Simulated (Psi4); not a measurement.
## SiPH$_{4}$ (charge −1): energy and gradient calculation

System: SiPH$_{4}$, charge −1, multiplicity 3.
Method: M06-2X/def2-SVPD, UKS (Psi4 1.11).

The run did not end well. The geometry is that of the parent species in another charge or spin state. The geometry comes from this level: GFN2-xTB.

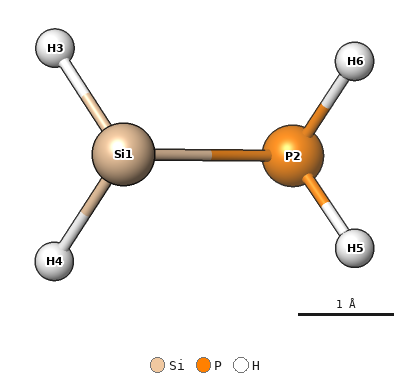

**Figure 1.** The structure (ball-and-stick view, seen on its broad side; atoms are numbered from 1 in the order of the input). Bond lengths as drawn: H–P 1.38 Å, H–Si 1.50 Å and P–Si 2.23 Å.

The input (job.py)
```python
import psi4

psi4.set_memory('1600 MB')
psi4.set_num_threads(1)
psi4.set_output_file('run.log', False)

geom = psi4.geometry("""
-1 3
Si
P 1 2.22526
H 1 1.50319 2 96.40894
H 1 1.50317 3 96.65156 2 -97.34055
H 2 1.375351 1 94.04167 4 -85.81217
H 2 1.375473 5 91.34573 1 94.19419
symmetry c1
no_reorient
no_com
""")

options = {'reference': 'uks', 'puream': True, 'e_convergence': 1e-09, 'd_convergence': 1e-06, 'scf_type': 'pk', 'dft_radial_points': 99, 'dft_spherical_points': 590, 'maxiter': 150, 'orbital_optimizer_package': 'ooo'}
psi4.set_options(options)

E, wfn = psi4.gradient("m06-2x/def2-SVPD", return_wfn=True)
psi4.oeprop(wfn, "DIPOLE", "LOWDIN_CHARGES", "MAYER_INDICES")
print('gradient / Eh bohr^-1')
print(E.np.round(6))
print(f'energy = {wfn.energy():.10f} Eh')
```

Command:
```bash
python job.py
```

Log
```
h
    h
    h

    -----------------------------------------------------------------------

    Memory:     1.5 GiB
    Threads:    1
                ecpint, einsums, f̶o̶r̶t̶e̶, gauxc, gcp, g̶d̶m̶a̶, geometric, g̶p̶u̶_̶d̶f̶c̶c̶,
                i̶n̶t̶e̶g̶r̶a̶t̶o̶r̶x̶x̶, i̶p̶i̶, libefp, m̶d̶i̶, m̶p̶2̶d̶, m̶r̶c̶c̶, ooo,
                o̶p̶e̶n̶f̶e̶r̶m̶i̶o̶n̶p̶s̶i̶4̶, pcmsolver, p̶s̶i̶4̶f̶o̶c̶k̶c̶i̶, p̶s̶i̶x̶a̶s̶,
                p̶y̶e̶i̶n̶s̶u̶m̶s̶, r̶e̶s̶p̶, s̶i̶m̶i̶n̶t̶, s̶n̶s̶m̶p̶2̶,
                v̶2̶r̶d̶m̶_̶c̶a̶s̶s̶c̶f̶

gradient() will perform analytic gradient computation.

   => Loading Basis Set <=

    Name: DEF2-SVPD
    Role: ORBITAL
    Keyword: BASIS

         ---------------------------------------------------------
                                   SCF
                              UKS Reference
                        1 Threads,   1525 MiB Core
         ---------------------------------------------------------

  ==> Geometry <==

    Molecular point group: c1
    Full point group: C1

    Geometry (in Angstrom), charge = -1, multiplicity = 3:

       Center              X                  Y                   Z               Mass
    ------------   -----------------  -----------------  -----------------  -----------------
         SI          -0.000563716169    -0.000763443942    -1.163284236435    27.976926534650
         P           -0.000563716169    -0.000763443942     1.061975763565    30.973761998420
         H           -0.000563716169     1.493032391640    -1.331076303282     1.007825032230
         H            1.480251688335    -0.195082686385    -1.333418943951     1.007825032230
         H           -0.079252216183    -1.370435531125     1.158913200919     1.007825032230
         H           -1.367462317906     0.117141936432     1.160019159965     1.007825032230

  Running in c1 symmetry.

  Rotational constants: A =      2.11359  B =      0.20341  C =      0.20096 [cm^-1]
  Rotational constants: A =  63363.82235  B =   6097.94042  C =   6024.60464 [MHz]
  Nuclear repulsion =   83.574547660481159

  Charge       = -1
  Multiplicity = 3
  Electrons    = 34
  Nalpha       = 18
  Nbeta        = 16

  ==> Algorithm <==

  SCF Algorithm Type is PK.
  DIIS enabled.
  MOM disabled.
  Fractional occupation disabled.
  Guess Type is SAD.
  Energy threshold   = 1.00e-09
  Density threshold  = 1.00e-06
  Integral threshold = 1.00e-12

  ==> Primary Basis <==

  Basis Set: DEF2-SVPD
    Blend: DEF2-SVPD
    Number of shells: 36
    Number of basis functions: 80
    Number of Cartesian functions: 84
    Spherical Harmonics?: true
    Max angular momentum: 2

  ==> DFT Potential <==

   => LibXC <=

    Version 7.1.2

   => Composite Functional: M06-2X <=

    Deriv               =              1
    GGA                 =           TRUE
    Meta                =           TRUE

    Exchange Hybrid     =           TRUE
    MP2 Hybrid          =          FALSE

   => Exchange Functionals <=

    1.0000   XC_HYB_MGGA_X_M06_2X

   => Exact (HF) Exchange <=

    0.5400               HF

   => Correlation Functionals <=

    1.0000   XC_MGGA_C_M06_2X

   => LibXC Density Thresholds  <==

    XC_MGGA_C_M06_2X:  1.00E-12
    XC_HYB_MGGA_X_M06_2X:  1.00E-15

   => Molecular Quadrature <=

    Radial Scheme          =       TREUTLER
    Pruning Scheme         =           NONE
    Nuclear Scheme         =       TREUTLER

    Blocking Scheme        =         OCTREE
    BS radius alpha        =              1
    Pruning alpha          =              1
    Radial Points          =             99
    Spherical Points       =            590
    Total Points           =         336448
    Total Blocks           =           2464
    Max Points             =            256
    Max Functions          =             80
    Weights Tolerance      =       1.00E-15

  ==> Integral Setup <==

  Using in-core PK algorithm.
   Calculation information:
      Number of atoms:                   6
      Number of AO shells:              36
      Number of primitives:             64
      Number of atomic orbitals:        84
      Number of basis functions:        80

      Integral cutoff                 1.00e-12
      Number of threads:                 1

  Performing in-core PK
  Using 10500840 doubles for integral storage.
  We computed 218553 shell quartets total.
  Whereas there are 222111 unique shell quartets.

  ==> DiskJK: Disk-Based J/K Matrices <==

    J tasked:                  Yes
    K tasked:                  Yes
    wK tasked:                  No
    Memory [MiB]:              312
    Schwarz Cutoff:          1E-12

  Cached 33.4% of DFT collocation blocks in 0.585 [GiB].

  Minimum eigenvalue in the overlap matrix is 3.9129787780E-04.
  Reciprocal condition number of the overlap matrix is 5.6609721688E-05.
    Using symmetric orthogonalization.

  ==> Pre-Iterations <==

  SCF Guess: Superposition of Atomic Densities via on-the-fly atomic UHF (no occupation information).

   -------------------------
    Irrep   Nso     Nmo
   -------------------------
     A         80      80
   -------------------------
    Total      80      80
   -------------------------

  ==> Iterations <==

                        Total Energy        Delta E     RMS |[F,P]|

   @UKS iter SAD:  -632.61831602256029   -6.32618e+02   0.00000e+00
   @UKS iter   1:  -632.76499004266645   -6.32765e+02   4.23768e-03 ADIIS+DIIS
   @UKS iter   2:  -632.82514807090877   -6.01580e-02   3.30257e-03 EDIIS+DIIS
   @UKS iter   3:  -632.87902368613311   -5.38756e-02   3.33534e-04 ADIIS+DIIS
   @UKS iter   4:  -632.88036628613850   -1.34260e-03   1.48857e-04 ADIIS+DIIS
   @UKS iter   5:  -632.88072984336759   -3.63557e-04   5.49720e-05 DIIS
   @UKS iter   6:  -632.88081038181133   -8.05384e-05   3.59967e-05 DIIS
   @UKS iter   7:  -632.88084819576261   -3.78140e-05   1.99139e-05 DIIS
   @UKS iter   8:  -632.88088829901062   -4.01032e-05   1.91023e-05 DIIS
   @UKS iter   9:  -632.88090985701956   -2.15580e-05   1.95946e-05 DIIS
[... 131 lines of further cycles ...]
   @UKS iter 141:  -632.88485564754853    0.00000e+00   5.49408e-06 DIIS
   @UKS iter 142:  -632.88485564754853    0.00000e+00   4.50077e-06 DIIS
   @UKS iter 143:  -632.88485564754853    0.00000e+00   6.57648e-06 DIIS
   @UKS iter 144:  -632.88485564754853    0.00000e+00   4.26257e-06 DIIS
   @UKS iter 145:  -632.88485564754853    0.00000e+00   4.50040e-06 DIIS
   @UKS iter 146:  -632.88485564754853    0.00000e+00   4.88983e-06 DIIS
   @UKS iter 147:  -632.88485564754853    0.00000e+00   5.03298e-06 DIIS
   @UKS iter 148:  -632.88485564754853    0.00000e+00   5.70266e-06 DIIS
   @UKS iter 149:  -632.88485564754853    0.00000e+00   5.36598e-06 ODA
   @UKS iter 150:  -632.88485756629518   -1.91875e-06   5.00183e-06 ODA
```

Standard output
```
0 = |-1.702092e-06| < 1.000000e-09 && 5.006064e-06 < 1.000000e-06
Traceback (most recent call last):
  [frames left out]
RuntimeError:
Fatal Error: SCF did not converge and FAIL_ON_MAXITER is set to true.
```

What the run reported

| quantity | value |
| --- | --- |
| outcome | not converged |
| hardware | 1 thread of AMD EPYC (Zen 5), 16 GiB of memory available, shared host |
| wall time | 5 min |
| peak memory | 0.87 GiB |

What went wrong

The run did not converge: “Fatal Error: SCF did not converge and FAIL_ON_MAXITER is set to true.” Its last values are not results.
